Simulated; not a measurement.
# The band structure of HfSeS

A single layer of HfSeS with a hexagonal cell, 3.0 Å from its lowest to its highest nuclei, with a = 3.627 Å in the plane. The plot shows bands calculated with the LDA functional (a plane-wave cutoff of 420 eV and 6 × 6 × 1 k-points). Dots are the computed points. Zero is the top of the valence band.

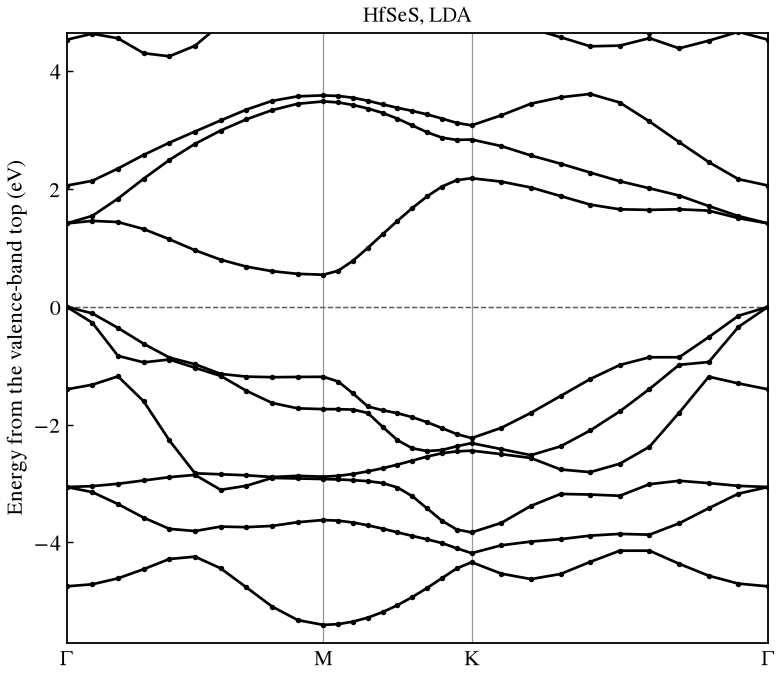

Along this path the valence-band top lies at Γ and the conduction-band bottom at M. That makes an indirect gap of 0.54 eV. Vertical transitions start at 1.41 eV, at Γ. The top valence bands (6 of them) reach down to −5.4 eV. Spin–orbit coupling is left out.

| point | highest filled (eV) | lowest empty (eV) | difference (eV) |
| --- | --- | --- | --- |
| Γ | 0.00 | 1.41 | 1.41 |
| M | −1.19 | 0.54 | 1.73 |
| K | −2.23 | 2.18 | 4.41 |

Run time: 3.5 s on 8 threads of Arm Neoverse V1, shared host (SCF and bands, LDA, HfSeS, 3 atoms, k-mesh 6×6×1, cutoff 420 eV).
